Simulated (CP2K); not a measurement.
# Core excitations of mercaptoacetylene at the C K edge

The C K edge of one free molecule of mercaptoacetylene (C₂H₂S), computed by linear-response time-dependent DFT in CP2K (PBE with 45 % exact exchange, aug-cc-pVTZ basis) at a relaxed geometry; the core level is corrected by the GW2X method. Each line is drawn as a Gaussian of 0.6 eV full width. Dashed lines mark the ionisation thresholds.

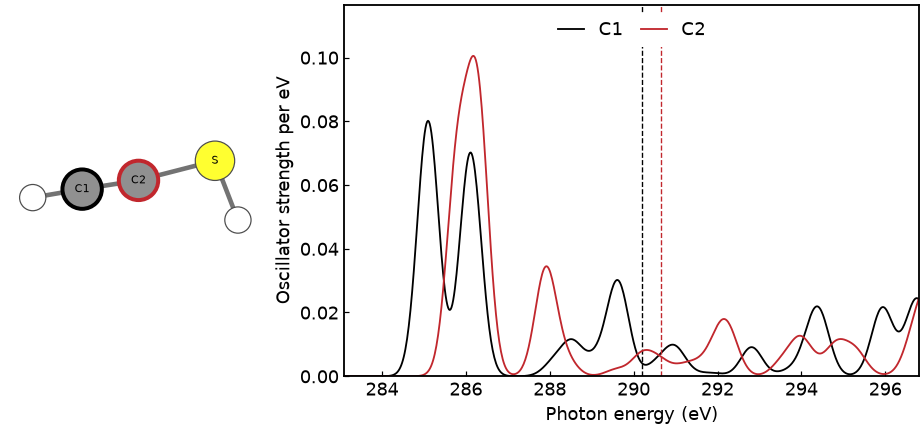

The first maxima lie at 285.1 eV for C1 (bonded to C and H) and 286.2 eV for C2 (bonded to C and S). The level of C2 is the deepest: its ionisation energy, 290.7 eV, exceeds that of C1 by 0.5 eV. Against measured spectra such C 1s lines come out up to 2.5 eV too high, by how much varies from molecule to molecule. Vibrations aren't included. Lines above the threshold stand for a continuum and depend on the basis set.

Cost of the run (CP2K, core-level spectrum, PBEh(45%), all-electron, C2H2S, 5 atoms, basis aug-cc-pVTZ): 58 s of wall time on 2 threads of Arm Neoverse N1, shared host.
